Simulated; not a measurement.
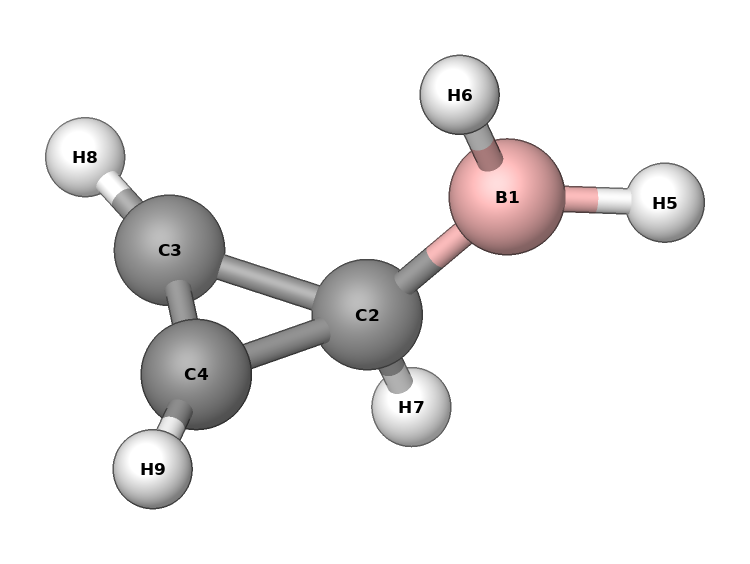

Atoms carry their numbers in the input. The geometry was computed by an optimisation with PBE-D4/def2-SVP. No frequency run is at hand to confirm it as a minimum.

Question: Describe the coordination of atom 1.

Answer: B1 has 3 neighbours (C2 at 1.54, H5 at 1.22, H6 at 1.22 Å); the arrangement is trigonal planar.

Question: What is the dihedral angle B1–C2–C4–C3?

Answer: 105° in size, that is anticlinal.

Run time: the run behind this (9 atoms in its input) took 14 s of wall time on 2 threads of Arm Neoverse V1. The host was shared, and the program was a development build.
